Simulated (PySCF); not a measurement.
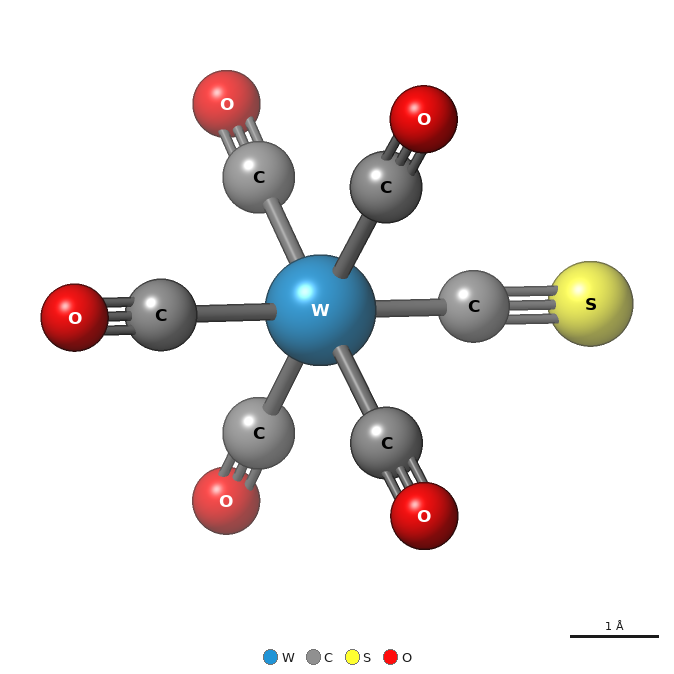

Depth is shown by fading: the farther an atom, the more it takes the colour of the background. The species is neutral and a spin singlet. The geometry was computed by an optimisation with PBE0-D3(BJ)/def2-SVP. No frequency run is at hand to confirm it as a minimum. Masses are those of the most abundant isotopes; constants are for the rigid equilibrium geometry.

Question: Classify the rotor and give the rotational constants (cm⁻¹).

Answer: A prolate symmetric top (C4v): A = 0.0194, B = C = 0.0153 cm⁻¹.

The PBE0-D3(BJ)/def2-SVP geometry optimisation behind this (13 atoms in its input) took 11 min (wall time) on one thread of AMD EPYC, with a peak memory of 1.1 GiB. The host was shared, so the time is rough.
